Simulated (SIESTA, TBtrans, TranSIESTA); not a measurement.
# Transport through 7 atomic layers of ZnSe(001), Se-terminated, between Al(100) leads (relaxed at zero bias, lead layers held), part 2 of 3

Which level of theory is enough for the transmission of 7 atomic layers of ZnSe(001), Se-terminated, between Al(100) leads (relaxed at zero bias, lead layers held)? The current runs along the third cell vector; the first and last atoms are layers of the leads.

SIESTA 5.4.2, TranSIESTA 5.4.2 and TBtrans 5.4.2; PBE, numerical atomic orbitals (DZP), PseudoDojo norm-conserving files converted to PSML; other levels are named step by step (the session's first sound run).

So far. Step 2 (Relaxing the channel): The path lists 11 of the run's 12 geometries; the energy of the last one is missing from the table. From the first geometry to the last the energy changes by -2.41 eV. Step 3 (Bulk run of the lead): SIESTA lists orbital radii in bohr. The longest on the lead's atoms, 7.97 bohr, is 4.22 Å, so two such orbitals overlap up to 8.43 Å; the nearest atoms of layers two apart are 10.30 Å apart.

### 4. Self-consistent junction, 0 V

This step: PBE, numerical atomic orbitals (DZP), PseudoDojo norm-conserving files converted to PSML; open system by non-equilibrium Green functions (TranSIESTA 5.4.2).

System of this step: 7 atomic layers of ZnSe(001), Se-terminated, between Al(100) leads as built, then relaxed. The cell holds 33 atoms: 26 Al, 4 Se and 3 Zn. Its edges and angles: a = 4.040 Å, b = 4.040 Å, c = 35.798 Å, α = 90.0°, β = 90.0°, γ = 90.0°. Regions: left electrode layer, 8 atoms (8 Al); scattering region, 17 atoms (10 Al, 4 Se and 3 Zn); right electrode layer, 8 atoms (8 Al). The structure's axis is c.

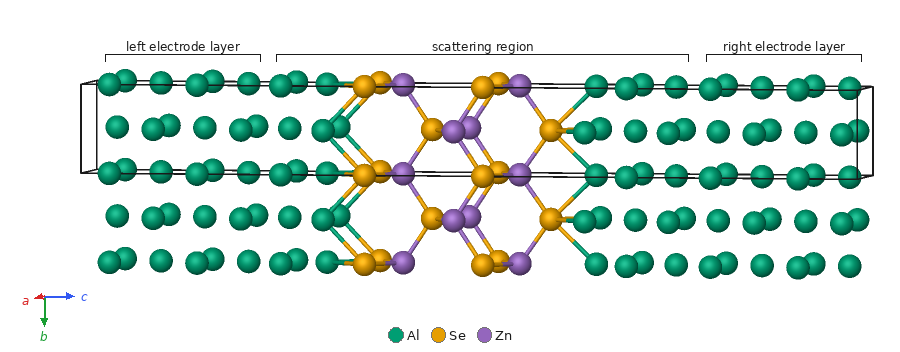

The cell of this step (aluminium teal, selenium orange, zinc purple). 1×2×1 cells are drawn. Some periodic images of atoms are drawn too.

Now the junction itself. A periodic cycle gives a start, then the density is found from Green functions with open boundaries, summed on a complex contour that starts below the deepest valence shell.

Contents of DEV.fdf:

```
SystemLabel DEV
NumberOfAtoms 33
NumberOfSpecies 3
%block ChemicalSpeciesLabel
  1 13 Al
  2 34 Se
  3 30 Zn
%endblock ChemicalSpeciesLabel
LatticeConstant 1.0 Ang
%block LatticeVectors
  4.040000 0.000000 0.000000
  0.000000 4.040000 0.000000
  0.000000 0.000000 35.797717
%endblock LatticeVectors
AtomicCoordinatesFormat Ang
%block AtomicCoordinatesAndAtomicSpecies
  0.000000 0.000000 1.010000 1
  2.020000 2.020000 1.010000 1
  2.020000 0.000000 3.030000 1
  0.000000 2.020000 3.030000 1
  0.000000 0.000000 5.050000 1
  2.020000 2.020000 5.050000 1
  2.020000 0.000000 7.070000 1
  0.000000 2.020000 7.070000 1
  0.000000 0.000000 8.911919 1
  2.020000 2.020000 8.964116 1
  2.020000 -0.000000 10.689500 1
  -0.000000 2.020000 10.864218 1
  0.000000 0.000000 12.771782 2
  2.020000 -0.000000 14.199817 3
  2.020000 2.020000 15.547150 2
  0.000000 2.020000 16.887430 3
  -0.000000 0.000000 18.227316 2
  2.020000 0.000000 19.575176 3
  2.020000 2.020000 21.011896 2
  2.020000 0.000000 23.107095 1
  0.000000 2.020000 22.925499 1
  -0.000000 -0.000000 24.853648 1
  2.020000 2.020000 24.908958 1
  2.020000 -0.000000 26.788421 1
  -0.000000 2.020000 26.792902 1
  0.000000 0.000000 28.727717 1
  2.020000 2.020000 28.727717 1
  2.020000 0.000000 30.747717 1
  0.000000 2.020000 30.747717 1
  0.000000 0.000000 32.767717 1
  2.020000 2.020000 32.767717 1
  2.020000 0.000000 34.787717 1
  0.000000 2.020000 34.787717 1
%endblock AtomicCoordinatesAndAtomicSpecies
XC.Functional GGA
XC.Authors PBE
PAO.BasisSize DZP
PAO.EnergyShift 0.01 Ry
PAO.SplitNorm 0.15
Mesh.Cutoff 300 Ry
ElectronicTemperature 300 K
Spin non-polarized
MaxSCFIterations 200
SCF.MustConverge true
SCF.DM.Tolerance 0.002
SCF.H.Tolerance 0.03 eV
TS.SCF.DM.Tolerance 0.0001
TS.SCF.H.Tolerance 2.205e-04 Ry
SCF.Mixer.Method Pulay
SCF.Mixer.Weight 0.05
SCF.Mixer.History 10
WriteMullikenPop 1
%block kgrid.MonkhorstPack
  6 0 0 0.0
  0 6 0 0.0
  0 0 2 0.0
%endblock kgrid.MonkhorstPack
%block TS.Elecs
  Left
  Right
%endblock TS.Elecs
%block TS.Elec.Left
  HS ELEC.TSHS
  DM-init bulk
  chemical-potential Left
  semi-inf-direction -A3
  electrode-position 1
  bulk true
  Eta 0.0001 eV
  Out-of-core true
  tbt.Out-of-core false
%endblock TS.Elec.Left
%block TS.Elec.Right
  HS ELEC.TSHS
  DM-init bulk
  chemical-potential Right
  semi-inf-direction +A3
  electrode-position end -1
  bulk true
  Eta 0.0001 eV
  Out-of-core true
  tbt.Out-of-core false
%endblock TS.Elec.Right
%block TS.ChemPots
  Left
  Right
%endblock TS.ChemPots
%block TS.ChemPot.Left
  mu V/2
  contour.eq
    begin
      C-Left
      T-Left
    end
%endblock TS.ChemPot.Left
%block TS.Contour.C-Left
  part circle
  from -150.0 eV + V/2 to -10 kT + V/2
  points 40
  method g-legendre
%endblock TS.Contour.C-Left
%block TS.Contour.T-Left
  part tail
  from prev to inf
  points 10
  method g-fermi
%endblock TS.Contour.T-Left
%block TS.ChemPot.Right
  mu -V/2
  contour.eq
    begin
      C-Right
      T-Right
    end
%endblock TS.ChemPot.Right
%block TS.Contour.C-Right
  part circle
  from -150.0 eV - V/2 to -10 kT - V/2
  points 40
  method g-legendre
%endblock TS.Contour.C-Right
%block TS.Contour.T-Right
  part tail
  from prev to inf
  points 10
  method g-fermi
%endblock TS.Contour.T-Right
TS.Elecs.Neglect.Principal true
TS.Contours.Eq.Pole 2.5 eV
%block TS.Contours.nEq
  neq
%endblock TS.Contours.nEq
%block TS.Contour.nEq.neq
  part line
  from -|V|/2 - 5 kT to |V|/2 + 5 kT
  delta 0.02 eV
  method mid-rule
%endblock TS.Contour.nEq.neq
Diag.ParallelOverK true
SaveElectrostaticPotential true
DM.UseSaveDM true
SolutionMethod transiesta
TS.Voltage 0 eV
TS.SCF.dQ.Converge false
TS.Contours.nEq.Eta 0.005 eV
```

Command:

```bash
$ OMP_NUM_THREADS=1 mpirun -n 4 siesta DEV.fdf > dzp.scf0.out
```

The program printed:

```text
[set-up: chosen lines alone; mixer, timer, moment and ruler lines and repeats of a warning are left out throughout]
                           *  WELCOME TO SIESTA  *
reinit: Reading from file DEV.fdf
reinit: System Label: DEV
Semicore shell(s) with 10 electrons included in the valence for Se
Semicore shell(s) with  8 electrons included in the valence for Zn
# WARNING: This information might be incomplete!
siesta: System type = bulk
initatomlists: Number of atoms, orbitals, and projectors:     33   467   594
redata: Spin configuration                          = none
redata: Mesh Cutoff                                 =   300.0000 Ry
redata: Max. number of SCF Iter                     =      200
Total number of electrons:   202.000000
siesta: k-grid: Number of k-points = 46
Electrode: Left has very few k-points in the semi-infinite direction, at least 20 is recommended.
ts: Voltage                                         =    0.0000 Volts
ts: Electronic temperature                          =  300.000000 K
ts: Solution method                                 =    BTD
ts:           >> Electrodes <<
ts: >> Left
ts:   Semi-infinite direction for electrode         = negative wrt. E3
ts:   Chemical shift                                =    0.000000 eV
ts:   Electronic temperature                        =  300.000000 K
ts:   Bulk H, S in electrode region                 =    T
ts: >> Right
ts:   Semi-infinite direction for electrode         = positive wrt. E3
ts:   Chemical shift                                =    0.000000 eV
ts:   Electronic temperature                        =  300.000000 K
ts:   Bulk H, S in electrode region                 =    T
ts:            >> Residual contour <<
ts:    Number of poles                              =   16
ts:          >> Equilibrium contour <<
 Left principal cell is perfect!
 Right principal cell is perfect!
Attempting to read DM, EDM from TSDE file... Failed...
Attempting to read DM from file... Failed...
transiesta: Initialization run using siesta
InitMesh: MESH = 48 x 48 x 384 = 884736
InitMesh: Mesh cutoff (required, used) =   300.000   318.020 Ry
[...]
iscf     Eharris(eV)        E_KS(eV)     FreeEng(eV)     dDmax    Ef(eV) dHmax(eV)
   scf:    1    22210.550465   -13893.090677   -13893.138508  1.952170 -1.990229**********
   scf:    2   308945.756562    57326.148110    57326.141848 47.814406-47.571992**********
   scf:    3   -43850.444449    -1768.342761    -1768.372607 46.202745-12.146953**********
   scf:    4    33159.592510    14773.773316    14773.754598  2.136685-17.518205**********
   scf:    5   -40292.734265   -31006.195026   -31006.222458  4.135446 -4.035056303.444052
[... further lines left out ...]
ts-scf:  198   -32413.575900   -32402.997717   -32402.997717  0.198081 -4.861971  5.374044
ts-q:   153.242    21.607     1.171    21.607     2.108  0.129E+00
ts-scf:  199   -32407.857145   -32406.362603   -32406.362603  0.153220 -4.861971  8.920263
ts-q:   153.069    21.607     1.240    21.607     2.157  0.739E-01
ts-scf:  200   -32405.577258   -32406.162854   -32406.162854  0.165649 -4.861971  6.049176
SCF_NOT_CONV: SCF did not converge in maximum number of steps (required).
[...]
Stopping Program from Node:    0
```

Run time: 42 min. Hardware: 4 MPI ranks of Arm Neoverse V1, shared host; peak memory 1.9 GiB.

No converged result was reached; the numbers in the log don't describe the system.

The cycle did not settle within its cap; gentler mixing or a higher electronic temperature are the usual first tries.

### 5. The junction at zero bias, case periodic cell

This step: PBE, numerical atomic orbitals (DZP), PseudoDojo norm-conserving files converted to PSML; periodic run of the junction (SIESTA 5.4.2).

Changed here: periodic cell. A periodic run needs no contour and no self-energies in its cycle; at zero bias it agrees with the open one where the leads screen well.

DEV.fdf, as its differences from that of step 4:

```diff
@@ -60,6 +60,4 @@
 SCF.MustConverge true
-SCF.DM.Tolerance 0.002
-SCF.H.Tolerance 0.03 eV
-TS.SCF.DM.Tolerance 0.0001
-TS.SCF.H.Tolerance 2.205e-04 Ry
+SCF.DM.Tolerance 0.0001
+SCF.H.Tolerance 0.001 eV
 SCF.Mixer.Method Pulay
@@ -157,5 +155,3 @@
 DM.UseSaveDM true
-SolutionMethod transiesta
-TS.Voltage 0 eV
-TS.SCF.dQ.Converge false
-TS.Contours.nEq.Eta 0.005 eV
+SolutionMethod diagon
+TS.HS.Save true
```

Command:

```bash
$ OMP_NUM_THREADS=1 mpirun -n 4 siesta DEV.fdf > periodic.scf0.out
```

The program printed:

```text
[...]
initatomlists: Number of atoms, orbitals, and projectors:     33   467   594
siesta: k-grid: Number of k-points = 46
Attempting to read DM from file... Failed...
InitMesh: MESH = 48 x 48 x 384 = 884736
[...]
iscf     Eharris(eV)        E_KS(eV)     FreeEng(eV)     dDmax    Ef(eV) dHmax(eV)
[...]
scf:   34   -31888.660299   -31888.660300   -31888.688639  0.000021 -3.799135  0.001418
   scf:   35   -31888.660300   -31888.660300   -31888.688639  0.000022 -3.799149  0.001613
   scf:   36   -31888.660300   -31888.660300   -31888.688640  0.000033 -3.799219  0.001143
   scf:   37   -31888.660300   -31888.660300   -31888.688640  0.000027 -3.799288  0.000764
[...]
SCF Convergence by DM+H criterion
max |DM_out - DM_in|         :     0.0000265629
max |H_out - H_in|      (eV) :     0.0007639661
SCF cycle converged after 37 iterations
siesta:         Total =  -31888.660300
siesta:         Fermi =      -3.799288
Job completed
```

It took 6.3 min on 4 MPI ranks; peak memory 1.9 GiB.

Counted from each run's Fermi level, the end layer's on-site energies lie 0.10 eV from those of the bulk electrode, a step that scatters a little.

### 6. T(E) at 0 V

This step: PBE, numerical atomic orbitals (DZP), PseudoDojo norm-conserving files converted to PSML; Hamiltonian of the periodic cell between leads' self-energies (TBtrans 5.4.2).

With the Hamiltonian fixed, the transmission follows on an energy grid along the real axis; no further self-consistency is needed.

Contents of TBT.fdf:

```
TS.Voltage 0 eV
TBT.HS DEV.TSHS
%block TBT.k
  12 0 0 0.0
  0 12 0 0.0
  0 0 1 0.0
%endblock TBT.k
%block TBT.Contour.line
  from -0.62 eV to 0.62 eV
  delta 0.04 eV
  method mid-rule
%endblock TBT.Contour.line
TBT.T.Bulk true
TBT.DOS.Gf true
TBT.T.Eig 0
TBT.Elecs.Eta 0.0001 eV
%include DEV.fdf
```

Command:

```bash
$ OMP_NUM_THREADS=1 mpirun -n 4 tbtrans TBT.fdf > periodic.tbt0.out
```

The program printed:

```text
[set-up: chosen lines alone; mixer, timer, moment and ruler lines and repeats of a warning are left out throughout]
                           *  WELCOME TO TBtrans  *
reinit: Reading from file TBT.fdf
reinit: System Label: DEV
tbt: Number of transport k-points = 74
tbt: Electronic temperature (reference)             =  300.0000 K
tbt: No applied bias
tbt:           >> Electrodes <<
tbt: >> Left
tbt:   Chemical shift                               =    0.000000 eV
tbt:   Electronic temperature                       =  300.000000 K
tbt:   Electrode self-energy imaginary Eta          =  0.1000E-03 eV
tbt: >> Right
tbt:   Chemical shift                               =    0.000000 eV
tbt:   Electronic temperature                       =  300.000000 K
tbt:   Electrode self-energy imaginary Eta          =  0.1000E-03 eV
ts:              >> TBtrans contour <<
 Left principal cell is perfect!
 Right principal cell is perfect!
Region (17): [A]-device
  [ 9 -- 25 ]
  [ 1 -- 8 ]
  [ 9 -- 14 ]
  [ 26 -- 33 ]
  [ 19 -- 25 ]
Region (3): [TRI] device region
tbt: [memory] sum of electrode and sparse: 22.068 MB
tbt: Estimated file size of DEV.TBT.nc: 4.121 MB
[...]
Currents (ensure entire Fermi function window):
Left -> Right, V [V] / I [A]:  0.00000     V /  0.00000     A
Left -> Right, V [V] / P [W]:  0.00000     V /  0.00000     W
```

It took 87 s on 4 MPI ranks; peak memory 0.25 GiB.

This step gave:

```
transmission at the Fermi level : 0.02803
open channels of the lead       : 3.173
conductance                     : 0.03336 G₀
conductance per area            : 1.58e13 S/m²
```

One spin. The transmission by energy, zero at the Fermi level:

| energy (eV) | transmission |
| --- | --- |
| -0.600 | 0.0345 |
| -0.520 | 0.0511 |
| -0.440 | 0.0535 |
| -0.400 | 0.0561 |
| -0.320 | 0.0474 |
| -0.240 | 0.0328 |
| -0.160 | 0.0283 |
| -0.120 | 0.0388 |
| -0.040 | 0.0482 |
| 0.000 | 0.0280 |
| 0.040 | 0.0249 |
| 0.080 | 0.0312 |
| 0.120 | 0.0206 |
| 0.160 | 0.0442 |
| 0.240 | 0.0503 |
| 0.320 | 0.0398 |
| 0.400 | 0.0328 |
| 0.440 | 0.0391 |
| 0.520 | 0.0383 |
| 0.600 | 0.0575 |

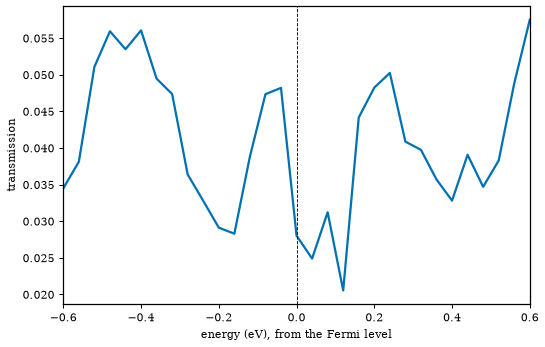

Transmission against energy.

At the mean Fermi level; k in fractions of b1, b2. Transmission by k, the first 40 of 74 rows:

| k1 | k2 | weight | t |
| --- | --- | --- | --- |
| -0.4167 | 0 | 0.01389 | 0.1124 |
| -0.3333 | 0 | 0.01389 | 0.05791 |
| -0.25 | 0 | 0.01389 | 0.04543 |
| -0.1667 | 0 | 0.01389 | 0.06885 |
| -0.08333 | 0 | 0.01389 | 0.1435 |
| 0 | 0 | 0.006944 | 0.1901 |
| 0.5 | 0 | 0.006944 | 1.76e-6 |
| -0.4167 | 0.08333 | 0.01389 | 0.01816 |
| -0.3333 | 0.08333 | 0.01389 | 0.04113 |
| -0.25 | 0.08333 | 0.01389 | 0.03213 |
| -0.1667 | 0.08333 | 0.01389 | 0.04115 |
| -0.08333 | 0.08333 | 0.01389 | 0.1197 |
| 0 | 0.08333 | 0.01389 | 0.1344 |
| 0.08333 | 0.08333 | 0.01389 | 0.1197 |
| 0.1667 | 0.08333 | 0.01389 | 0.04115 |
| 0.25 | 0.08333 | 0.01389 | 0.03213 |
| 0.3333 | 0.08333 | 0.01389 | 0.04113 |
| 0.4167 | 0.08333 | 0.01389 | 0.01816 |
| 0.5 | 0.08333 | 0.01389 | 1.55e-5 |
| -0.4167 | 0.1667 | 0.01389 | 0.003093 |
| -0.3333 | 0.1667 | 0.01389 | 0.006751 |
| -0.25 | 0.1667 | 0.01389 | 0.006127 |
| -0.1667 | 0.1667 | 0.01389 | 0.004532 |
| -0.08333 | 0.1667 | 0.01389 | 0.04591 |
| 0 | 0.1667 | 0.01389 | 0.0675 |
| 0.08333 | 0.1667 | 0.01389 | 0.04591 |
| 0.1667 | 0.1667 | 0.01389 | 0.004532 |
| 0.25 | 0.1667 | 0.01389 | 0.006127 |
| 0.3333 | 0.1667 | 0.01389 | 0.006751 |
| 0.4167 | 0.1667 | 0.01389 | 0.003093 |
| 0.5 | 0.1667 | 0.01389 | 0.005932 |
| -0.4167 | 0.25 | 0.01389 | 0.006095 |
| -0.3333 | 0.25 | 0.01389 | 0.01466 |
| -0.25 | 0.25 | 0.01389 | 0.007921 |
| -0.1667 | 0.25 | 0.01389 | 0.006077 |
| -0.08333 | 0.25 | 0.01389 | 0.03891 |
| 0 | 0.25 | 0.01389 | 0.04636 |
| 0.08333 | 0.25 | 0.01389 | 0.03891 |
| 0.1667 | 0.25 | 0.01389 | 0.006077 |
| 0.25 | 0.25 | 0.01389 | 0.007921 |

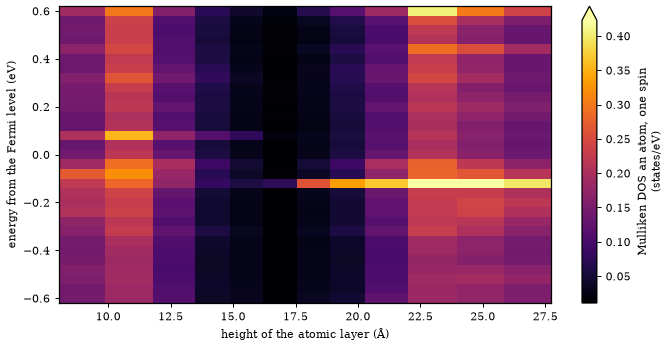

Mulliken DOS an atom, one spin over height of the atomic layer and energy from the Fermi level.

One spin. Table of open channels of the lead by energy, zero at the Fermi level:

| energy (eV) | open channels of the lead |
| --- | --- |
| -0.600 | 3.06 |
| -0.520 | 3.01 |
| -0.440 | 3.01 |
| -0.400 | 3.06 |
| -0.320 | 3.14 |
| -0.240 | 3.20 |
| -0.160 | 3.26 |
| -0.120 | 3.26 |
| -0.040 | 3.31 |
| 0.000 | 3.17 |
| 0.040 | 3.23 |
| 0.120 | 3.17 |
| 0.160 | 3.13 |
| 0.240 | 3.13 |
| 0.320 | 3.35 |
| 0.400 | 3.35 |
| 0.440 | 3.30 |
| 0.520 | 3.55 |
| 0.600 | 3.66 |

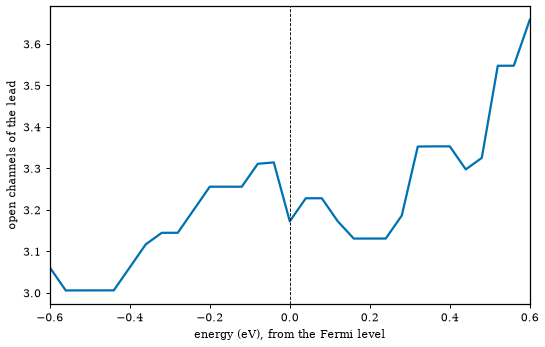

Open channels of the lead, plotted against energy.

One spin; device region. The density of states, device by energy, zero at the Fermi level; read off at these points:

| energy (eV) | density of states, device (states/eV) |
| --- | --- |
| -0.600 | 2.08 |
| -0.480 | 2.10 |
| -0.320 | 2.41 |
| -0.200 | 2.62 |
| -0.120 | 5.89 |
| -0.080 | 3.28 |
| 0.000 | 2.18 |
| 0.080 | 2.72 |
| 0.200 | 2.28 |
| 0.320 | 2.49 |
| 0.440 | 2.72 |
| 0.480 | 2.13 |
| 0.600 | 3.53 |

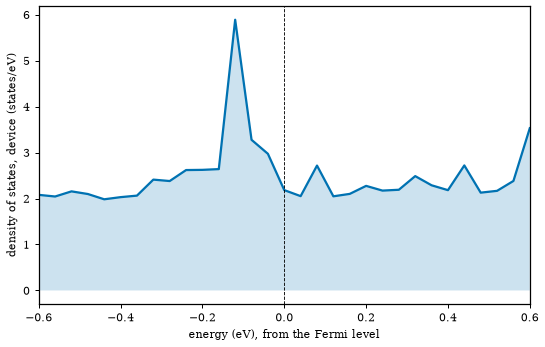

Density of states, device, plotted against energy.

The conductance is 0.0334 G0. That is a thermal mean; T at the Fermi level itself gives 0.0280 G0, and T(E) is not smooth near it. By hand: With G0 = 2e²/h = 77.48 µS, G = 0.0334 × 77.48 µS = 2.58 µS, a resistance of 387 kΩ a cell. Per area that is a resistance of 0.0632 Ω µm². The largest transmission lies at normal incidence, 0.19.

### 7. Self-consistent junction, 0 V, case basis SZP, periodic cell

This step: PBE, numerical atomic orbitals (SZP), PseudoDojo norm-conserving files converted to PSML; periodic run of the junction (SIESTA 5.4.2).

Changed here: basis SZP, periodic cell. A smaller basis is cheaper as a rule and a larger one more complete; the conductance shows what that is worth. The electrode was run again at this level first.

DEV.fdf, as its differences from that of step 5:

```diff
@@ -52,3 +52,3 @@
 XC.Authors PBE
-PAO.BasisSize DZP
+PAO.BasisSize SZP
 PAO.EnergyShift 0.01 Ry
```

Command:

```bash
$ OMP_NUM_THREADS=1 mpirun -n 4 siesta DEV.fdf > szp.scf0.out
```

The program printed:

```text
[...]
initatomlists: Number of atoms, orbitals, and projectors:     33   329   594
siesta: k-grid: Number of k-points = 46
Attempting to read DM from file... Failed...
InitMesh: MESH = 48 x 48 x 384 = 884736
[...]
iscf     Eharris(eV)        E_KS(eV)     FreeEng(eV)     dDmax    Ef(eV) dHmax(eV)
[...]
scf:   35   -31878.832584   -31878.832583   -31878.860731  0.000073 -3.704486  0.001939
   scf:   36   -31878.832583   -31878.832583   -31878.860732  0.000060 -3.704499  0.001308
   scf:   37   -31878.832584   -31878.832584   -31878.860732  0.000025 -3.704493  0.001321
   scf:   38   -31878.832584   -31878.832584   -31878.860732  0.000012 -3.704490  0.000851
[...]
SCF Convergence by DM+H criterion
max |DM_out - DM_in|         :     0.0000122012
max |H_out - H_in|      (eV) :     0.0008513505
SCF cycle converged after 38 iterations
siesta:         Total =  -31878.832584
siesta:         Fermi =      -3.704490
Job completed
```

Elapsed: 3.7 min, on 4 MPI ranks; peak memory 1.6 GiB.

Counted from each run's Fermi level, the end layer's on-site energies lie 0.10 eV from those of the bulk electrode, a step that scatters a little. The largest force on an atom between the electrode layers is 0.75 eV/Å.

### 8. Transmission at zero bias

This step: PBE, numerical atomic orbitals (SZP), PseudoDojo norm-conserving files converted to PSML; Hamiltonian of the periodic cell between leads' self-energies (TBtrans 5.4.2).

TBT.fdf is that of step 6.

Command:

```bash
$ OMP_NUM_THREADS=1 mpirun -n 4 tbtrans TBT.fdf > szp.tbt0.out
```

The program printed:

```text
[set-up: chosen lines alone; mixer, timer, moment and ruler lines and repeats of a warning are left out throughout]
                           *  WELCOME TO TBtrans  *
reinit: Reading from file TBT.fdf
reinit: System Label: DEV
tbt: Number of transport k-points = 74
tbt: Electronic temperature (reference)             =  300.0000 K
tbt: No applied bias
tbt:           >> Electrodes <<
tbt: >> Left
tbt:   Chemical shift                               =    0.000000 eV
tbt:   Electronic temperature                       =  300.000000 K
[...]
tbt:   Electronic temperature                       =  300.000000 K
tbt:   Electrode self-energy imaginary Eta          =  0.1000E-03 eV
ts:              >> TBtrans contour <<
 Left principal cell is perfect!
 Right principal cell is perfect!
Region (17): [A]-device
  [ 9 -- 25 ]
  [ 1 -- 8 ]
  [ 9 -- 14 ]
  [ 26 -- 33 ]
  [ 19 -- 25 ]
Region (3): [TRI] device region
tbt: [memory] sum of electrode and sparse: 13.300 MB
tbt: Estimated file size of DEV.TBT.nc: 2.913 MB
[...]
Currents (ensure entire Fermi function window):
Left -> Right, V [V] / I [A]:  0.00000     V /  0.00000     A
Left -> Right, V [V] / P [W]:  0.00000     V /  0.00000     W
```

Run time: 33 s. Hardware: 4 MPI ranks; peak memory 0.24 GiB.

One spin. The transmission by energy, zero at the Fermi level:

| energy (eV) | transmission |
| --- | --- |
| -0.600 | 0.0148 |
| -0.520 | 0.0215 |
| -0.440 | 0.0236 |
| -0.400 | 0.0227 |
| -0.320 | 0.0218 |
| -0.240 | 0.0157 |
| -0.160 | 0.0129 |
| -0.120 | 0.0163 |
| -0.080 | 0.0223 |
| -0.040 | 0.0160 |
| 0.000 | 0.0164 |
| 0.040 | 0.0125 |
| 0.120 | 0.0126 |
| 0.160 | 0.0130 |
| 0.240 | 0.0189 |
| 0.320 | 0.0228 |
| 0.400 | 0.0166 |
| 0.440 | 0.0168 |
| 0.520 | 0.0148 |
| 0.600 | 0.0258 |

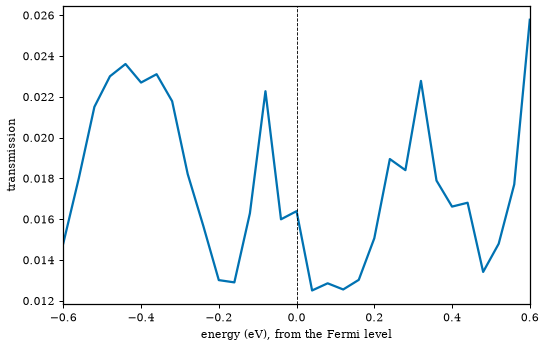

Transmission, plotted against energy.

The conductance is 0.0154 G0, 0.46 times that of the case periodic cell. Per area that is a resistance of 0.136 Ω µm².

(Continued in part 3 of 3.)

[Logs are printed without paths, hosts, clocks, repeated set-up lines and the standing remarks that a program may print on its own settings, such as how far it seeks lower states.]

[Hosts, paths, dates, database ids (printed as entryN), source tags and the programs' standing remarks are cut or masked in the printed files.]

[The hand estimate by Mott's formula is printed only where it lies within 25 % of the full integral.]
